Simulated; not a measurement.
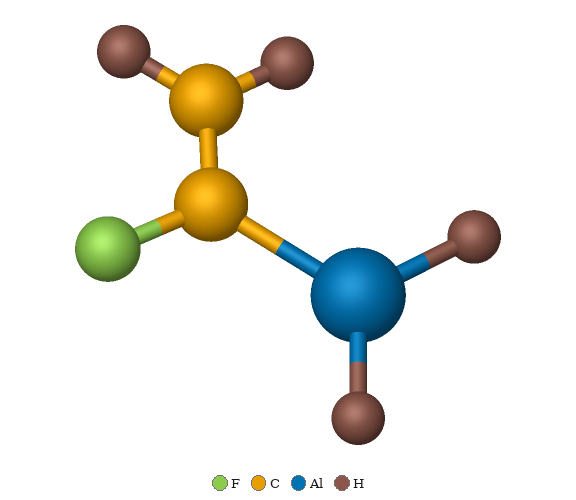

The geometry was computed by an optimisation with PBE0-D4/def2-TZVP. No frequency run is at hand to confirm it as a minimum. Level of theory: RHF-CCSD(T), frozen core/def2-TZVPP.

Predict the main results.

The species is C₂H₄AlF.
- T1 diagnostic: 0.013

The CCSD(T)/def2-TZVPP run behind this (8 atoms in its input) took 49 s (wall time) on 2 threads of Arm Neoverse V2. The host was shared with other jobs. The program was a development build.
